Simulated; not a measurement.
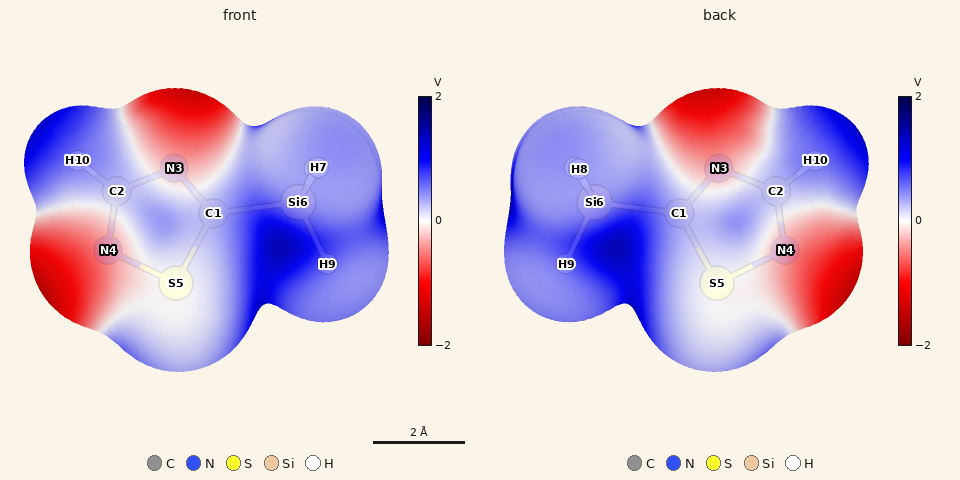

*C2H4N2SSi (SMILES [SiH3]c1ncns1). The electrostatic potential painted on the density surface at 0.002 e/bohr³, seen from the front and from behind; red is negative and blue positive.*

Geometry: PBE-D3(BJ)/def2-SVP.

Level of theory: isolated molecule in a Gaussian basis; Kohn-Sham density functional theory, functional PBE0.

```tsv
atom	x (Å)	y (Å)	z (Å)
C	0.3166	-0.5941	-0.5741
C	1.3486	0.6079	-2.0994
N	1.0403	0.4981	-0.7711
N	0.9258	-0.3088	-2.9602
S	0.0556	-1.4407	-2.0883
Si	-0.3300	-1.1378	1.1180
H	-1.2278	-0.0711	1.6725
H	0.8296	-1.3694	2.0415
H	-1.1017	-2.4134	0.9322
H	1.9491	1.4570	-2.4637
```

Which sites attract a positive test charge, and which a negative one?

Answer. A positive charge is drawn to the negative regions and a negative charge to the positive ones. The most negative region (about −1.4 V) lies over N4, the most positive (about +1.4 V) over Si6. N4 is a likely acceptor of a hydrogen bond.

The run behind this (10 atoms in its input) took 7.8 s of wall time on 2 threads of Intel Xeon at 2.7 GHz. The command was `dft run input.yaml --threads 2 --pin off --max-ram 4350MiB --events-out events.jsonl --progress --plain --runs-dir runs`. The host was shared with other jobs. The program was a development build.
